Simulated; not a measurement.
# Zone-centre vibrations of AlGaN₂

AlGaN₂ (space group P3m1, No. 156); a = 3.147 Å and c = 5.096 Å. The modes were computed with PBEsol by linear response (a plane-wave cutoff of 420 eV and 9 × 9 × 6 k-points), at the computed lattice constants. Each line is drawn with a width of 6 cm⁻¹, chosen for the plot; the lines are those of transverse modes, and the longitudinal ones of polar modes lie higher.

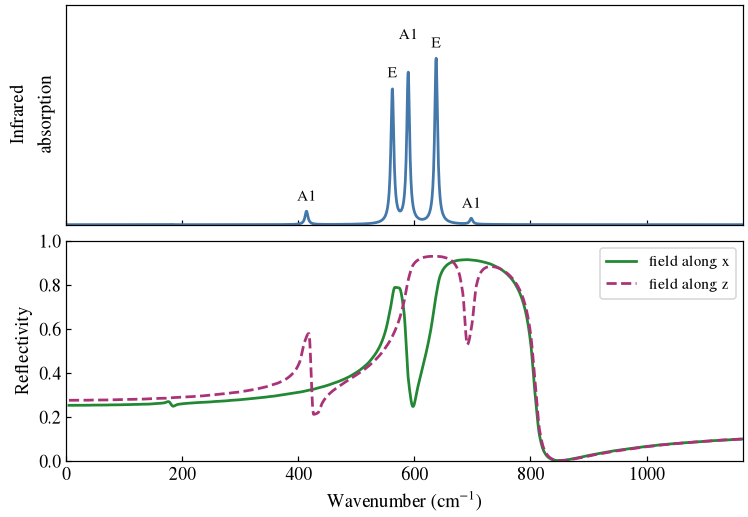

Of the 12 modes at the zone centre three are acoustic. The other 9 lie at six frequencies. In the infrared spectrum the E mode at 637.4 cm⁻¹ is the strongest. With the field along x more than 80 % of the light is reflected from about 640 to 775 cm⁻¹: the reststrahlen band. The reflectivity treats each mode as an oscillator whose damping is assumed to be 2 % of its frequency.

| frequency (cm⁻¹) | modes | symmetry | infrared (strongest = 100) |
| --- | --- | --- | --- |
| 181.2 | 2 | E | 0.1 |
| 414.1 | 1 | A1 | 8.1 |
| 562.0 | 2 | E | 81 |
| 589.3 | 1 | A1 | 91 |
| 637.4 | 2 | E | 100 |
| 698.0 | 1 | A1 | 3.5 |

The structure was drawn up for calculations; no measured crystal of this kind stands behind it.

Measured cost: 38 s on 8 threads of Arm Neoverse V1, shared host (DFPT phonons, PBEsol, AlGaN2, 4 atoms, k-mesh 9×9×6, cutoff 420 eV).
